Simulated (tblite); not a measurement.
C₄H₈AlBO₂: frequency calculation

C₄H₈AlBO₂, computed with GFN2-xTB harmonic vibrations, gas phase (tblite 0.8.0).

It belongs to a series of runs on one base structure; here: H on C replaced by BH2.

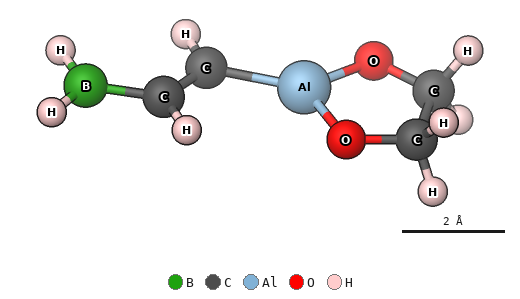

Figure 1. The input geometry (ball-and-stick view, seen at a tilt). Sticks mark near contacts.

Summary

```csv
quantity,value
outcome,converged
total energy,−628.6197 eV
zero-point energy,71.2240 kcal/mol
hardware,"1 CPU thread, shared host"
wall time,0.57 s
peak memory,0.18 GiB
```

The input
```
{"job": {"kind": "ir", "xc": "GFN2-xTB", "basis": "xTB"}, "charge": 0, "multiplicity": 1}
B      3.909708    -0.234476    -0.632455
C      2.416576     0.051711    -0.346942
C      1.547347    -0.867657     0.112943
Al    -0.315843    -0.353612     0.423300
O     -1.070660     1.153373     0.159117
C     -2.429125     1.103367     0.504647
C     -2.809249    -0.327992     1.034830
O     -1.690238    -1.173759     1.007730
H      4.338322    -1.308539    -0.458517
H      4.608033     0.618022    -1.022459
H      2.019445     1.048684    -0.520216
H      1.898180    -1.879161     0.302685
H     -2.626579     1.850426     1.279962
H     -3.030228     1.343302    -0.378101
H     -3.596496    -0.758479     0.408300
H     -3.176790    -0.256267     2.063293
```

The first line tells a small driver script what to run in tblite; the rest is the geometry in Å.

Command:
```bash
OMP_NUM_THREADS=1 python <driver script> task.json out
```

What the program printed
```
mode    cm-1     km/mol
  1       3.8      0.07
  2      51.0      0.18
  3      63.1      0.05
  4      76.0      0.03
  5     107.7      0.13
  6     154.8      1.92
  7     193.4      4.62
  8     271.6      4.84
  9     298.1     45.11
 10     421.0     54.91
 11     605.1     10.04
 12     612.4      2.65
 13     612.9     32.11
 14     721.9    168.12
 15     793.4    110.39
 16     826.4    150.11
 17     847.3     58.55
 18     854.3      0.85
 19     897.9     21.41
 20     988.6     31.80
 21    1036.1     19.10
 22    1065.9    248.39
 23    1074.5      1.06
 24    1088.5      0.03
 25    1140.9     26.30
 26    1202.8     91.33
 27    1205.0      0.02
 28    1216.4      4.35
 29    1288.9     29.81
 30    1305.3      5.45
 31    1313.2      0.06
 32    1470.6      0.00
 33    1490.0      4.85
 34    1555.8     97.25
 35    2641.0    145.66
 36    2675.9    131.31
 37    2904.1      0.22
 38    2922.1     92.31
 39    2925.2     22.18
 40    2932.5    107.32
 41    2971.9     35.15
 42    2994.5     40.12
```

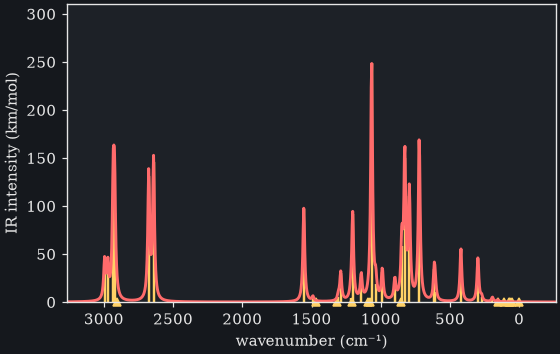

Figure 2. Harmonic infrared spectrum, unscaled: sticks (degenerate modes added up, dark ones marked on the axis) with a Lorentzian envelope of 16 cm⁻¹ full width, scaled to the tallest stick. 42 modes from 4 to 2994 cm⁻¹, none imaginary. The strongest line is at 1066 cm⁻¹ (248 km/mol).

Hardware used: one thread of Arm Neoverse V1. The machine was shared with other jobs.
